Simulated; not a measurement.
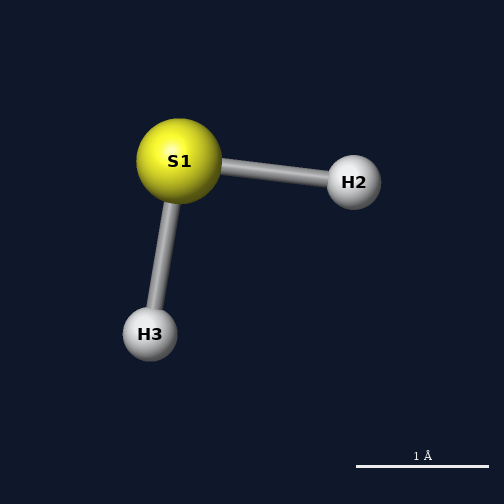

Numbered structure. Computed geometry: PBE0-D4/def2-TZVP optimisation. No frequency run is at hand to confirm it as a minimum.

List the bonds and their lengths.

```
 bond  length (Å)
S1–H2       1.341
S1–H3       1.341
```

Time and hardware: the PBE0-D4/def2-TZVP relaxation behind this (3 atoms in its input) took 0.86 s of wall time on 4 threads of Arm Neoverse V1. The host was shared with other jobs. The program was a development build.
